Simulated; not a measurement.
A series of calculations on GePH6

Part 1: Relaxation

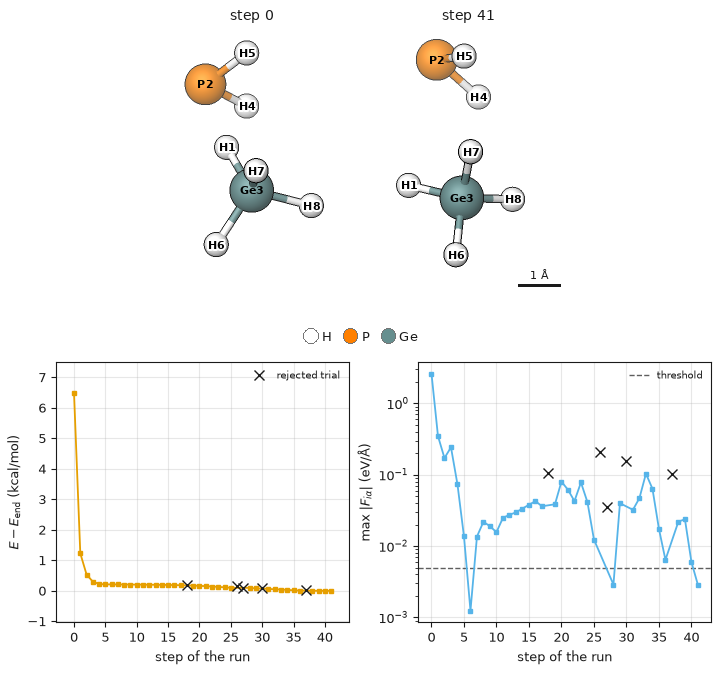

First and last geometry of a relaxation of GePH6 (multiplicity 2) (started from a transition state, displaced along its imaginary mode), with the history of the run. A ball-and-stick model, seen from a free direction.

Theory: UKS PBE0-D4/def2-TZVP.

Input file:
```yaml
crystal:
  periodic: [false, false, false]
  atoms:
    - {symbol: H, position_ang: [-0.288865, 0.138595, 0.317963]}
    - {symbol: P, position_ang: [-1.077326, 1.942972, 0.100878]}
    - {symbol: Ge, position_ang: [0.414257, -1.131316, 0.275134]}
    - {symbol: H, position_ang: [-1.339774, 1.548414, -1.244173]}
    - {symbol: H, position_ang: [0.242436, 2.361820, -0.238184]}
    - {symbol: H, position_ang: [-0.450476, -2.260515, 0.880223]}
    - {symbol: H, position_ang: [1.731022, -1.063084, 1.080258]}
    - {symbol: H, position_ang: [0.768626, -1.536887, -1.171998]}
basis:
  gaussian: {orbitals: def2-TZVP}
magnetization: {spin_polarized: true, initial_magnetization: 1}
hamiltonian: {xc: pbe0, dispersion: d4}
relax: {f_tol: 0.005, max_steps: 200}
```

Run as
```bash
dft run in.yaml --threads 4 --pin off --events-out ev --progress --plain --max-ram 9574MiB
```

Question: Did the run converge, and what did it change?

Answer: It converged. The energy falls by 6.48 kcal/mol in 36 accepted moves (41 points after the start). Largest force component: 2.6 eV/Å at the start, 0.0029 eV/Å at the end. The line search rejected the trial steps at points 18, 26, 27, 30, 37 of the run, counted from 0. The forces were under the threshold at step 6 (counted from 0), but the run went on from there. H1 moves most after the best rigid fit: 1.22 Å. Largest moves by element: H 1.22 Å, P 0.74 Å, Ge 0.23 Å. Near-neighbour distances that change, for instance: H1–P2 1.981 → 3.403 Å, P2–Ge3 3.421 → 4.048 Å, H1–Ge3 1.452 → 1.535 Å, Ge3–H6 1.546 → 1.535 Å. Bond angles that change, for instance: H1–Ge3–H8 111.6° → 109.4°. The run took 2.4 min on 4 threads of Intel Xeon @ 2.50GHz, with other jobs on the host.

Part 2: Relaxation

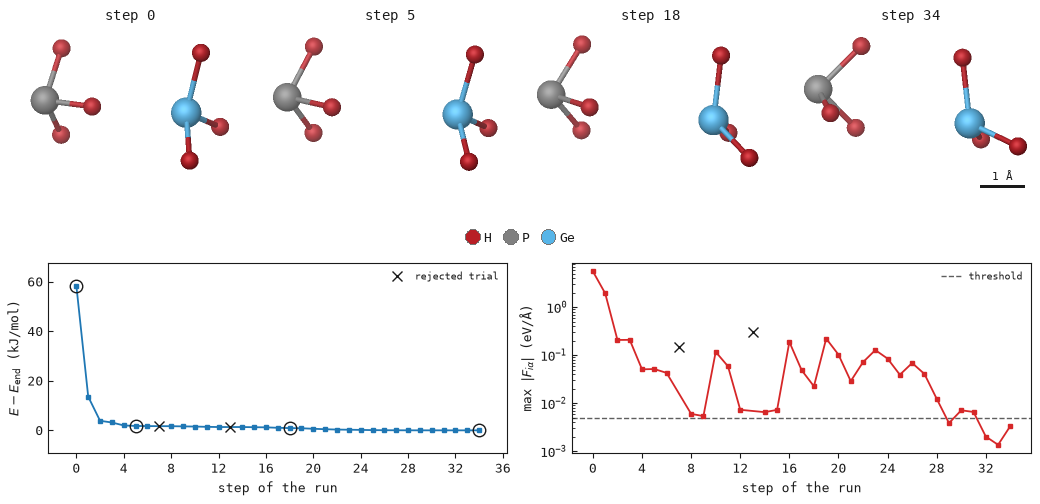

Frames of a relaxation of GePH₆ (multiplicity 2) (started from a transition state, displaced along its imaginary mode), marked on the history of the run. A ball-and-stick model, seen at a tilt.

Theory: UKS PBE0-D4/def2-TZVP. Settings: force threshold 0.005 eV/Å; at most 200 steps.

### Describe the path.

After 32 accepted moves (34 points after the start) the energy has fallen by 58.3 kJ/mol. The largest force component goes from 5.5 to 0.0034 eV/Å. The line search rejected the trial steps at points 7, 13 of the run, counted from 0. An H atom moves most after the best rigid fit: 1.17 Å. Largest moves by element: H 1.17 Å, P 0.59 Å, Ge 0.34 Å. Some distances before and after: Ge–H 2.281 → 3.312 Å, Ge–P 3.516 → 4.104 Å, H–P 1.253 → 1.421 Å, Ge–H 1.536 → 1.540 Å. From step 0 to 5: the P atom moves most (0.51 Å), energy −56.5 kJ/mol. From step 5 to 18: H atoms move most (0.49 Å), energy −0.87 kJ/mol. From step 18 to 34: an H atom moves most (0.59 Å), energy −0.91 kJ/mol.

| step | E − E(0), kJ/mol | largest force component, eV/Å | note |
| --- | --- | --- | --- |
| 0 | 0.00 | 5.5386 |  |
| 1 | -44.71 | 1.9396 |  |
| 2 | -54.46 | 0.2074 |  |
| 3 | -55.14 | 0.2085 |  |
| 4 | -56.33 | 0.0508 |  |
| 5 | -56.54 | 0.0515 |  |
| 6 | -56.60 | 0.0428 |  |
| 7 | -56.46 | 0.1456 | rejected |
| 8 | -56.64 | 0.0060 |  |
| 9 | -56.71 | 0.0054 |  |
| 10 | -56.78 | 0.1172 |  |
| 11 | -56.89 | 0.0588 |  |
| 13 | -56.77 | 0.2967 | rejected |
| 14 | -56.98 | 0.0065 |  |
| 15 | -57.05 | 0.0073 |  |
| 16 | -57.10 | 0.1889 |  |
| 18 | -57.40 | 0.0225 |  |
| 19 | -57.46 | 0.2211 |  |
| 20 | -57.68 | 0.1026 |  |
| 21 | -57.86 | 0.0288 |  |
| 23 | -58.06 | 0.1278 |  |
| 24 | -58.14 | 0.0848 |  |
| 25 | -58.22 | 0.0392 |  |
| 26 | -58.26 | 0.0687 |  |
| 28 | -58.30 | 0.0124 |  |
| 29 | -58.31 | 0.0039 |  |
| 30 | -58.31 | 0.0071 |  |
| 31 | -58.31 | 0.0066 |  |
| 33 | -58.31 | 0.0014 |  |
| 34 | -58.31 | 0.0034 |  |

Limits of the set-up: the start holds two separate molecules, 2.3 Å apart at their closest, whose relative position is a soft coordinate.

Part 3: Reaction

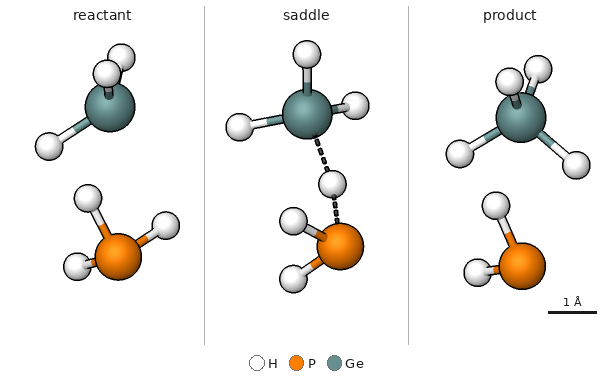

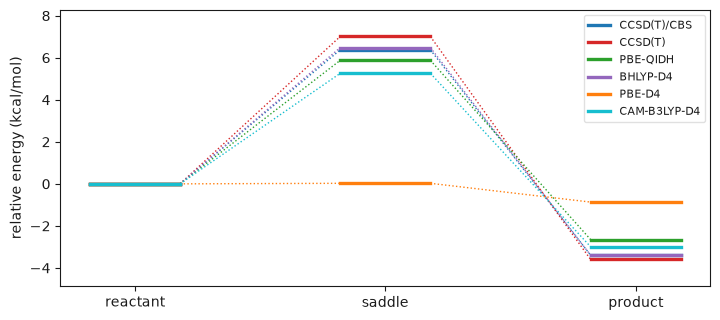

A reaction step of GePH6 (multiplicity 2), with its energy diagram. A ball-and-stick model, seen from a free direction. Dashed sticks mark bonds that form or break.

Stationary points at PBE0-D4/def2-TZVP, single-point energies with CCSD(T)/CBS, CCSD(T), PBE-QIDH, BHLYP-D4, PBE-D4, CAM-B3LYP-D4 (def2-TZVPP where no basis is named). The energies are electronic, without zero-point or thermal terms, and both ends are the minima reached downhill from the saddle, with any fragments still in contact. CCSD(T)/CBS stands for a frozen-core estimate: MP2 correlation extrapolated from def2-TZVPP and def2-QZVPP, CCSD(T) minus MP2 from the smaller set.

Q: Describe the step and its energetics.

A: Counted by bonded pieces, the reactant holds GeH₃ + PH₃ and the product holds GeH₄ + PH₂. From the reactant over the saddle to the product, a bond forms: Ge–H (3.31 → 1.87 → 1.53 Å). A bond breaks: H–P (1.42 → 1.62 → 3.40 Å). The saddle has one imaginary mode, 801i cm⁻¹. With CCSD(T)/CBS the barrier is 6.4 kcal/mol from the reactant and 9.8 kcal/mol from the product, and the product lies 3.4 kcal/mol below the reactant.

```tsv
level	barrier from the reactant (kcal/mol)	barrier from the product (kcal/mol)	the product less the reactant (kcal/mol)
CCSD(T)/CBS	6.4	9.8	−3.4
CCSD(T)	7.0	10.6	−3.6
PBE-QIDH	5.9	8.5	−2.7
BHLYP-D4	6.5	9.9	−3.4
PBE-D4	0.0	0.9	−0.9
CAM-B3LYP-D4	5.3	8.3	−3.0
```

Against CCSD(T)/CBS, BHLYP-D4 comes closest on the barrier from the reactant (+0.1 kcal/mol) and PBE-D4 misses most (−6.4 kcal/mol).

Limits of the set-up: the start holds two separate molecules, 3.1 Å apart at their closest, whose relative position is a soft coordinate.
